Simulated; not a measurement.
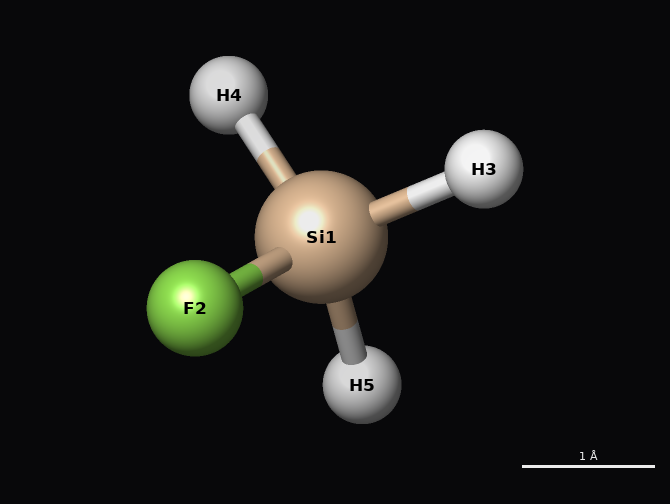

The view is orthographic, and the bar gives the scale. Computed geometry: PBE0-D4/def2-TZVP optimisation. No frequency run is at hand to confirm it as a minimum.

Write Cartesian coordinates in Å in the frame of the picture: x to the right, y up, z towards the viewer, origin at the mean of the atomic positions.

```xyz
5
FH3Si
Si   0.02   0.01  -0.03
F   -0.94  -0.53   1.13
H    1.26   0.53   0.60
H   -0.68   1.09  -0.76
H    0.33  -1.11  -0.94
```

Run time: the PBE0-D4/def2-TZVP relaxation behind this (5 atoms in its input) took 5.5 s of wall time on 2 threads of AMD EPYC 7R13. The host was shared with other jobs. The program was a development build.
